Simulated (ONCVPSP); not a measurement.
# Ac: pseudopotential generation

System: actinium (Ac, Z = 89), core [Xe] 4f14 5d10 6s2, reference valence 6p6 6d1 (an ion of charge +2), valence charge 9.
Method: ONCV potential, PBE, scalar-relativistic, made with ONCVPSP 4.0.1.

**The input**
```
# ATOM AND REFERENCE CONFIGURATION
# atsym  z   nc   nv     iexc    psfile
  Ac 89.00   14    2        4      upf
#
#   n    l    f
    1    0    2.00
    2    0    2.00
    2    1    6.00
    3    0    2.00
    3    1    6.00
    3    2   10.00
    4    0    2.00
    4    1    6.00
    4    2   10.00
    4    3   14.00
    5    0    2.00
    5    1    6.00
    5    2   10.00
    6    0    2.00
    6    1    6.00
    6    2    1.00
#
# PSEUDOPOTENTIAL AND OPTIMIZATION
# lmax
    3
#
#   l,   rc,      ep,       ncon, nbas, qcut
    0    3.45    0.11    5    9    2.00
    1    2.40    0.00    4    8    7.30
    2    4.00    0.00    4    8    3.80
    3    4.35    0.21    4    7    2.30
#
# LOCAL POTENTIAL
# lloc, lpopt,  rc(5),   dvloc0
    4    5    2.25    0.00
#
# VANDERBILT-KLEINMAN-BYLANDER PROJECTORs
# l, nproj, debl
    0    3    0.50
    1    2    1.10
    2    3    2.00
    3    3    3.90
#
# MODEL CORE CHARGE
# icmod, fcfact, rcfact
    0    0.00    0.00
#
# LOG DERIVATIVE ANALYSIS
# epsh1, epsh2, depsh
   -3.00    5.00    0.02
#
# OUTPUT GRID
# rlmax, drl
    6.00    0.01
#
# TEST CONFIGURATIONS
# ncnf
    4
# nvcnf
#   n    l    f
    3
    6    1    6.00
    6    2    1.00
    7    0    2.00
#
    3
    6    1    6.00
    6    2    1.00
    7    0    1.00
#
    2
    6    1    6.00
    6    2    0.00
#
    3
    6    1    6.00
    6    2    1.50
    7    0    1.50
#
```

Launched with:
```bash
oncvpsp.x < Ac.dat > Ac.out
```

**Log (extracts)**
```
ONCVPSP  (Optimized Norm-Conservinng Vanderbilt PSeudopotential)
scalar-relativistic version 4.0.1

#   n    l    f        energy (Ha)
    1    0    2.00    -3.9372257E+03
    2    0    2.00    -7.2721147E+02
    2    1    6.00    -6.1042774E+02
    3    0    2.00    -1.8169177E+02
    3    1    6.00    -1.4900320E+02
    3    2   10.00    -1.1927572E+02
    4    0    2.00    -4.5495920E+01
    4    1    6.00    -3.4809760E+01
    4    2   10.00    -2.3588855E+01
    4    3   14.00    -1.1517251E+01
    5    0    2.00    -1.0120848E+01
    5    1    6.00    -6.8993192E+00
    5    2   10.00    -3.4069754E+00
    6    0    2.00    -1.9505092E+00
    6    1    6.00    -1.1938886E+00
    6    2    1.00    -4.9092224E-01

Reference configufation results
  iterations    21
  all-electron total energy (Ha)   -2.57032332D+04

Begin loop to  construct optimized pseudo wave functions
and semi-local pseudopoentials for all angular momenta

WARNING wellstate: moderately localized bound state found for n= 7 l=  0
WARNING scattering state with energy  0.05000000
WARNING will be used for the first projector

   Wellstate for l =  0  n =  8
     eigenvalue =   0.0500
     asymptotic potential =   0.5500
     half-point radius =  5.8062

   Wellstate for l =  0  n =  9
     eigenvalue =   0.5500
     asymptotic potential =   1.0500
     half-point radius =  6.7166

   Wellstate for l =  0  n =  9
     eigenvalue =   1.0500
     asymptotic potential =   1.5500
     half-point radius =  5.4237

Calculating optimized projector #   1

 for l=   0

    Fraction of norm inside rc  0.244066
    Optimizing pswf for qcut=   2.00 a_B^-1,  ecut=   2.01 Ha
    Residual kinetic energy error=  3.08D-03 Ha
 ERROR pspot:  first pseudo wave function has node,          program will stop
 ERROR pspot: try changing psp parameters for this l
```

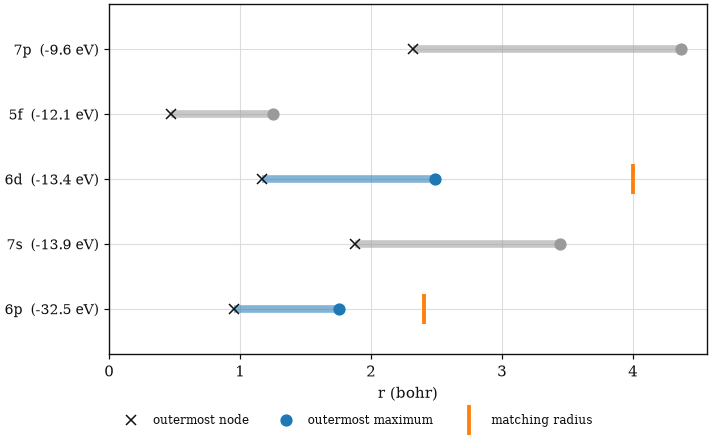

Outer shells of the all-electron reference atom: each bar runs from the outermost node (or the nucleus) to the outermost maximum of u(r); the tick is the radius chosen for the pseudo-wave. Shells without a tick have no pseudo-wave of their own. Levels, nodes and maxima are from ld1.x, scalar-relativistic.

- Radii against the shells: 6p: 2.40 bohr, outside the maximum; 6d: 4.00 bohr, outside the maximum.

**Outcome**

- outcome: ended with an error
- hardware: 1 CPU thread, shared host
- wall time: 0.61 s

**What went wrong**

The generator stopped with the message “ERROR pspot: first pseudo wave function has node, program will stop”. In words: the optimised pseudo-wave of the first projector has a node, so the radial equation cannot be inverted for a potential. It was at work on the s channel when it stopped.
